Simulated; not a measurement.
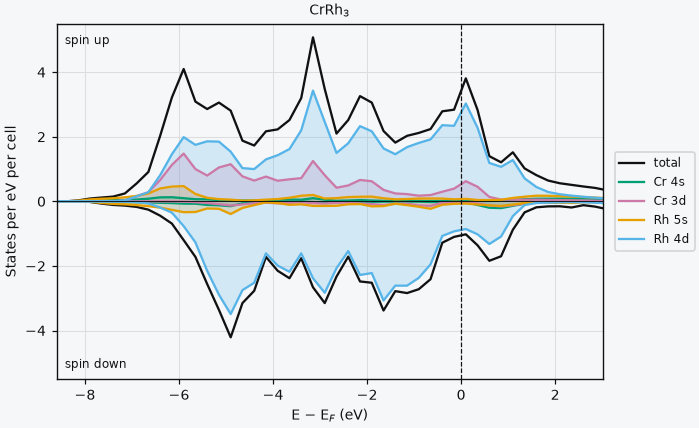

Density of states. Energies are counted from the Fermi level. The partial curves are projected on Löwdin-orthogonalised atomic shells. Spin-down states are drawn negative.

Calculation on CrRh₃, space group Pm-3m, 4 atoms in the cell, a structure borrowed from another compound.

Method: DFT with LDA, PAW plane waves, U = 7.26 eV, J = 0.58 eV on Cr d, spin-polarised, 6×6×6 k mesh, cold smearing of 0.016 eV.

Metal or insulator, and how many states lie at the Fermi level?

It is a metal. The density of states at the Fermi level is about 4.4 per eV and cell (mean within 0.25 eV), or 1.1 per atom.

Where is the centre of the Rh 4d band?

Over the range shown, the centre of the Rh 4d weight lies 2.6 eV below the Fermi level, and about 85 % of the shell is filled.

What carries the states at the Fermi level?

By projected weight, the states within 0.3 eV of the Fermi level are Rh 4d (85 %) and Cr 3d (10 %).

Is the cell magnetic? Give the net moment.

The two spin channels differ: the cell has a net moment of 2.9 μB, with spin up in the majority. Local moments are larger (5.2 μB in all) and partly cancel.

The structure was built from a prototype or by substitution, so it need not be a known phase. Some starting moments didn't survive the run. The cell is at 19 GPa in this functional.

Time and hardware: the run behind this (4 atoms in its input) took 83 s of wall time on one thread of Arm Neoverse N1, with a peak memory of 0.68 GiB. The command was `dft run input.yaml --threads 1 --pin off --max-ram 2560MiB --backend cpu --events-out ev --progress --plain --runs-dir out`. The host was shared, and the program was a development build.
